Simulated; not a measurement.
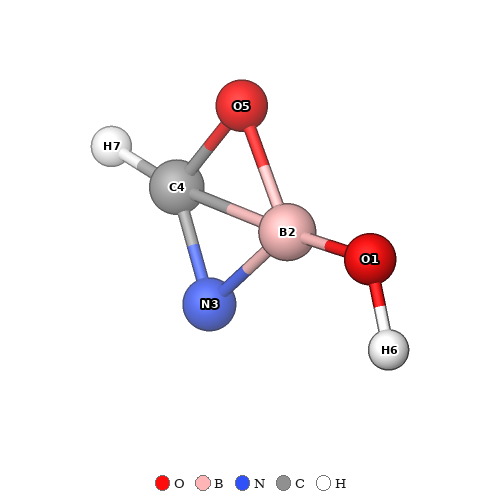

The system is CH₂BNO₂ (SMILES OB1N=CO1) with the probe HF; the picture shows it without the atoms that are moved over the map. The probe is moved over a plane parallel to the molecule's main plane, 1.70 Å above it. The first coordinate is: x of the probe's H atom; the second: y of the probe's H atom. Nothing is relaxed (molecule and probe rigid, the probe upright with H nearest the plane). Grid: 13 × 11 points. Points are written as (first, second). Energies: eV, counted from molecule and probe far apart, each relaxed in its own basis (no counterpoise correction). These are results of RHF/def2-SVPD, not measurements.

Range: x of the probe's H atom from −3.48 to 3.48 Å; y of the probe's H atom from −2.90 to 2.90 Å.

Q: What landscape does the calculation give?

A: The lowest grid point is at (−1.16 Å, −2.32 Å), −0.27 eV from molecule and probe far apart, each relaxed in its own basis (no counterpoise correction). The bottom of the well lies between grid points, at about (−0.93 Å, −2.14 Å), about 0.014 eV lower on the interpolated surface. There are further wells near (0.00 Å, 2.32 Å) (0.07 eV above the lowest at that grid point); (2.32 Å, 1.16 Å) (0.14 eV above the lowest at that grid point). The highest grid point, (0.58 Å, 0.00 Å), lies 1.07 eV above the lowest. Fitted over the points near the minimum, the curvatures are about 0.26 and 0.42 eV/Å² along the soft and the stiff direction.

```tsv
y of the probe's H atom ↓, x of the probe's H atom →	−3.48	−2.90	−2.32	−1.74	−1.16	−0.58	0.00	0.58	1.16	1.74	2.32	2.90	3.48
2.90	0.01	0.00	−0.02	−0.06	−0.11	−0.15	−0.15	−0.12	−0.09	−0.07	−0.06	−0.05	−0.03
2.32	0.03	0.03	0.00	−0.05	−0.13	−0.19	−0.19	−0.15	−0.11	−0.09	−0.08	−0.07	−0.05
1.74	0.06	0.08	0.07	0.03	−0.06	−0.16	−0.16	−0.10	−0.07	−0.09	−0.10	−0.09	−0.07
1.16	0.10	0.15	0.20	0.24	0.19	0.08	0.07	0.12	0.07	−0.05	−0.12	−0.12	−0.08
0.58	0.13	0.22	0.33	0.49	0.55	0.48	0.51	0.53	0.32	0.04	−0.10	−0.10	−0.07
0.00	0.13	0.22	0.35	0.54	0.65	0.66	0.76	0.80	0.51	0.17	0.02	−0.01	−0.01
−0.58	0.09	0.14	0.21	0.31	0.36	0.40	0.54	0.63	0.47	0.27	0.18	0.12	0.07
−1.16	0.04	0.04	0.03	0.01	−0.01	0.03	0.15	0.27	0.29	0.28	0.27	0.21	0.13
−1.74	−0.01	−0.03	−0.09	−0.17	−0.23	−0.21	−0.10	0.03	0.13	0.21	0.23	0.20	0.13
−2.32	−0.03	−0.06	−0.13	−0.21	−0.27	−0.26	−0.18	−0.07	0.04	0.12	0.15	0.14	0.11
−2.90	−0.03	−0.06	−0.11	−0.17	−0.21	−0.20	−0.15	−0.08	0.00	0.06	0.09	0.09	0.07
```

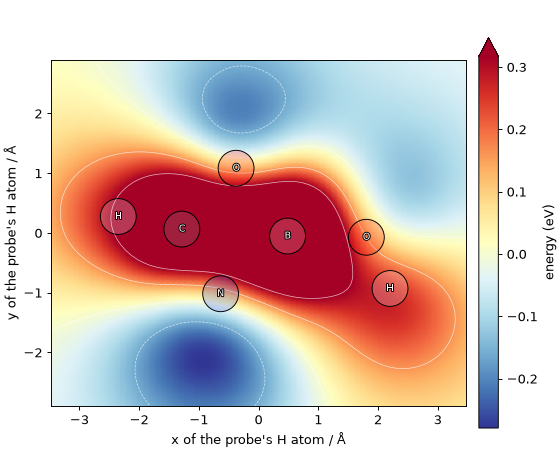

Drawn: a smooth colour map with a few white contour lines, labelled circles for the molecule's atoms, projected on the plane, one colour for all values above the top of the scale. Between grid points the surface is interpolated.

Each point was launched as `dft run input.yaml --threads 1 --pin off --max-ram 2560MiB --backend cpu --events-out ev --progress --plain --runs-dir out`. Time for the 143 points that were run: 13 min on 1 thread of Arm Neoverse V1 (shared host).
